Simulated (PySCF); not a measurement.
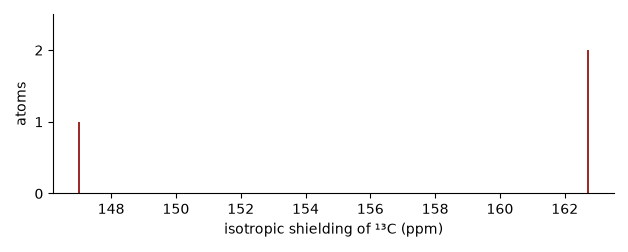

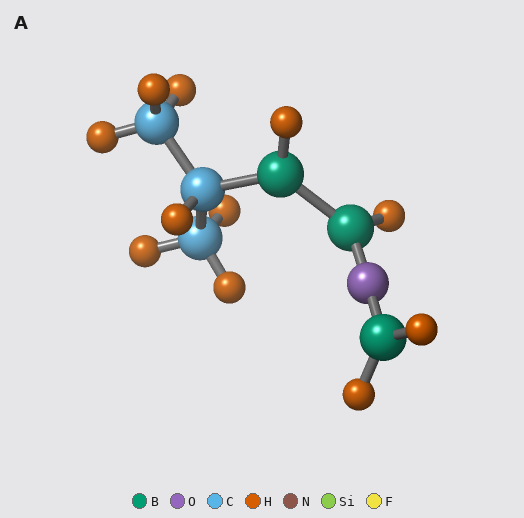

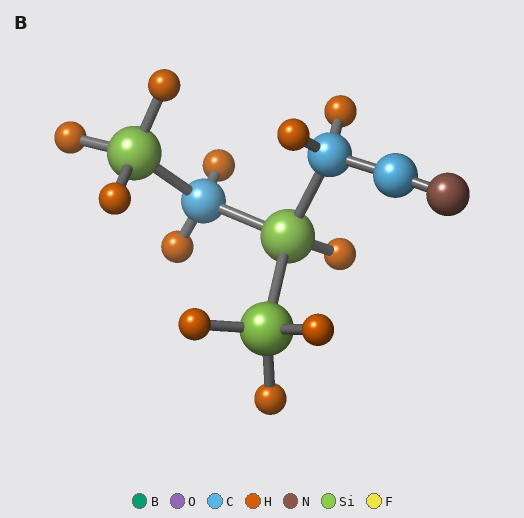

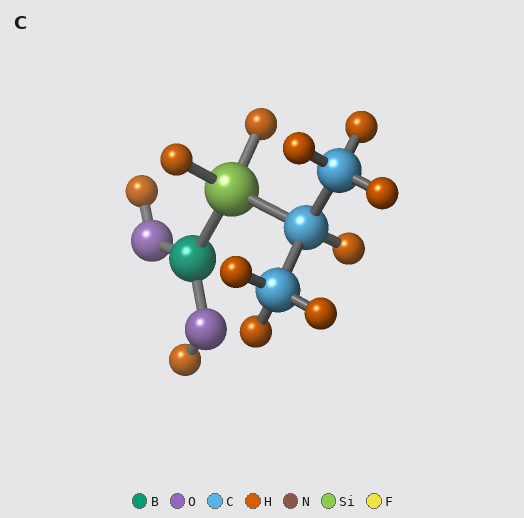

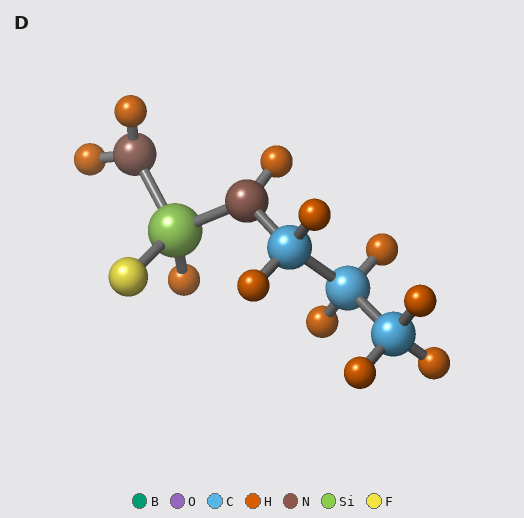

The sticks are computed shieldings of one of the molecules, for one fixed geometry (GFN2-xTB) with near-equal lines merged to their mean. Low shielding means a high chemical shift. Method: GIAO PBE0/pcSseg-1 NMR shielding, non-relativistic, gas phase (PySCF 2.14.0).

> Match the spectrum to a structure.

A, `BOBBC(C)C`. Its 3 C atoms give lines at 147.0, 162.7 (2 atoms) ppm.

The geometry is semi-empirical. Around B, Si such bond lengths and angles can be off by a tenth of an ångström or more and by several degrees, and values that hang on the shape move with them.

Time and hardware: 4 timed runs behind this (PBE0/pcSseg-1 NMR shielding; inputs of 18 atoms) took 49 to 79 s of wall time each, on one thread of Arm Neoverse N1. The hosts were shared, so the times are rough.
